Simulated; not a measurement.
## H2O2 (hydrogen peroxide): methods side by side

The species is H2O2 (4 atoms), meant as a singlet with charge 0. SMILES: `OO`. The shape was relaxed beforehand at PBE0/def2-SVP.

Each level gives the adiabatic electron affinity (to the doublet anion, shapes relaxed at PBE0/def2-SVP, no zero-point term) (eV). The values are calculated.

The electron affinity is E(neutral) − E(anion): positive where the electron is bound.

| level | kind | program | value (eV) | CPU time (all runs) |
| --- | --- | --- | --- | --- |
| SVWN5/def2-TZVPP | LDA | unnamed code | -1.81 | 1.8 s |
| PBE/def2-TZVPP | GGA | unnamed code | -1.96 | 3.4 s |
| r2SCAN/def2-TZVPP | meta-GGA | unnamed code | -2.03 | 6.8 s |
| B3LYP/def2-TZVPP | global hybrid | unnamed code | -2.07 | 2.3 s |
| wB97M-V/def2-TZVPP | range-separated hybrid | unnamed code | -2.35 | 7.9 s |
| B2PLYP/def2-TZVPP | double hybrid | unnamed code | -2.26 | 3.7 s |
| RPA@PBE/def2-TZVPP | RPA | unnamed code | -2.14 | 5.4 s |
| MP2/def2-TZVPP | perturbation theory | unnamed code | -2.37 | 1.4 s |

The values span -2.37 to -1.81 eV. Negative values mean that the anion is unbound at that level; they are set by how diffuse the basis is and aren't properties of the molecule, whose anion may well be bound. In so small a basis fixed costs decide the times, and correlated methods can beat functionals. CPU times are rough (shared hosts).

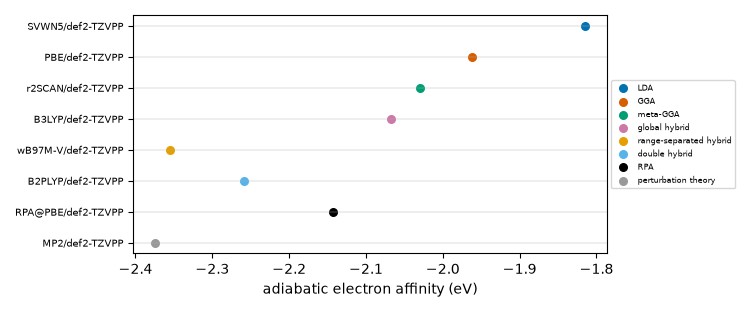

The values of the table, level by level.

Hardware used for the timed runs behind this: one thread of Arm Neoverse V1. The machines were shared with other jobs. The program was a development build.
